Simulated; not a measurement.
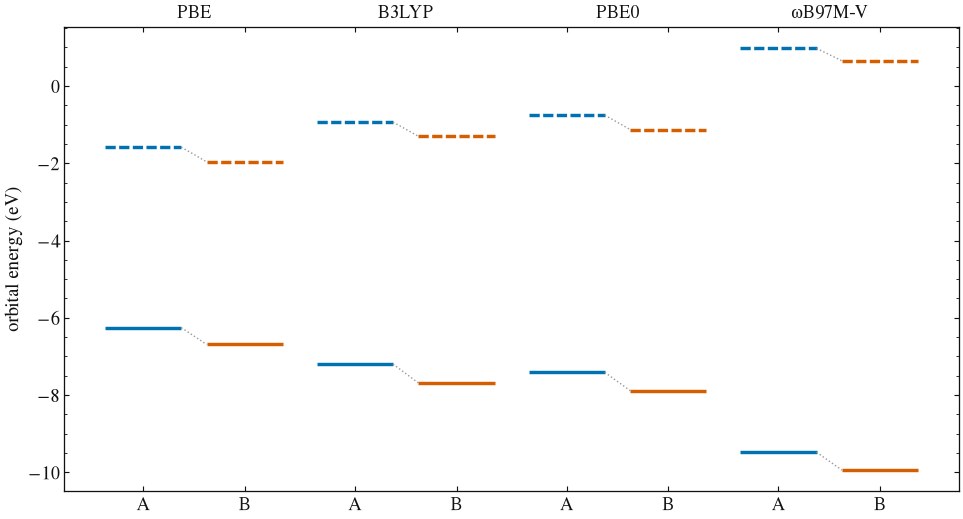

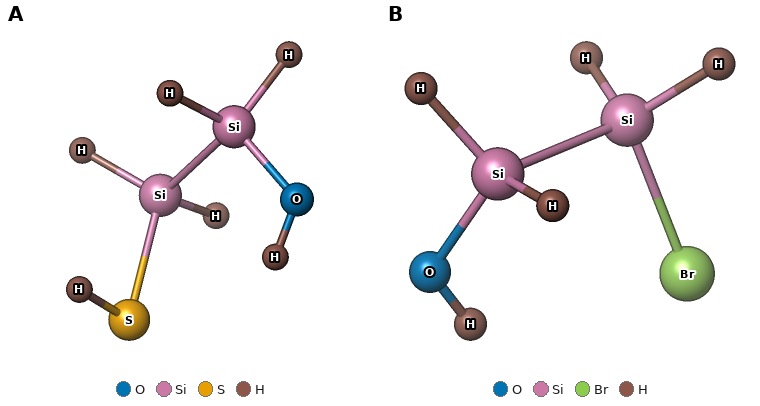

One change: A, Si₂H₆SO (SMILES O[SiH2][SiH2]S), becomes B, Si₂H₅OBr (SMILES O[SiH2][SiH2]Br). SH on Si is replaced by Br. HOMO (solid) and LUMO (dashed) computed in def2-TZVPP at PBE0-D4/def2-TZVP geometries, both minima by their frequencies, gas phase. Empty levels above zero depend strongly on the basis.

### What does the change do to HOMO and LUMO?

PBE: the HOMO falls by 0.43 eV, the LUMO falls by 0.38 eV, and the separation goes from 4.67 to 4.73 eV. B3LYP: the HOMO falls by 0.49 eV, the LUMO falls by 0.37 eV, and the separation goes from 6.26 to 6.38 eV. PBE0: the HOMO falls by 0.48 eV, the LUMO falls by 0.37 eV, and the separation goes from 6.66 to 6.76 eV. ωB97M-V: the HOMO falls by 0.47 eV, the LUMO falls by 0.32 eV, and the separation goes from 10.45 to 10.60 eV.

### Do the functionals agree on the effect?

They agree on the direction for both levels; the HOMO shift lies between −0.49 and −0.43 eV and the LUMO shift between −0.38 and −0.32 eV, while the separations themselves differ by up to 5.9 eV between functionals.

Caveats: one conformer of each flexible molecule.
